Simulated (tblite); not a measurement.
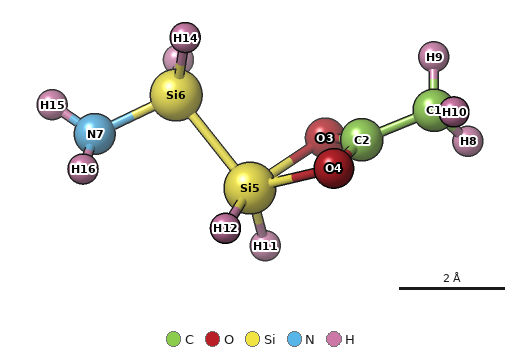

*The input geometry (ball-and-stick view, seen at a tilt; atoms are numbered from 1 in the order of the input).*

Relaxed scan, with input and output: C2H9NO2Si2

C2H9NO2Si2, computed with GFN2-xTB relaxed scan under a harmonic restraint, gas phase (tblite 0.8.0).

### Input
```
{"job": {"xc": "GFN2-xTB", "basis": "xTB", "coordinate": [["d", [4, 3], 1], ["d", [4, 2], -1]], "kind": "drive"}, "charge": 0, "multiplicity": 1}
C      3.144631     0.019793     0.160924
C      1.747980    -0.041780    -0.357819
O      1.000948     0.957529    -0.392549
O      1.249383    -1.108332    -0.792671
Si    -0.411384    -0.167652    -1.209997
Si    -1.781028     0.250703     0.574078
N     -3.354612     0.104027    -0.113046
H      3.737366     0.641147    -0.508364
H      3.148139     0.486252     1.143307
H      3.570846    -0.977921     0.210053
H     -0.197549     0.655901    -2.397944
H     -0.841993    -1.443802    -1.849759
H     -1.784207     1.613550     1.122169
H     -1.529786    -0.622674     1.750743
H     -4.159240     0.322347     0.451675
H     -3.561467    -0.683387    -0.705336
```

The first line tells a small driver script what to run in tblite; the rest is the geometry in Å.

Command:
```bash
OMP_NUM_THREADS=1 python <driver script> task.json out
```

### Output
```
point  coordinate     E/eV
  0      0.112     -637.86355
  1      0.324     -638.09186
  2      0.480     -638.19055
  3      0.634     -638.27206
  4      0.787     -638.33228
  5      0.939     -638.37003
  6      1.092     -638.38601
  7      1.246     -638.38310
```

### Key numbers

- outcome: converged
- hardware: 1 CPU thread, shared host
- wall time: 1.1 s
- peak memory: 0.19 GiB

Hardware: one thread of Arm Neoverse V2. The machine was shared with other jobs.
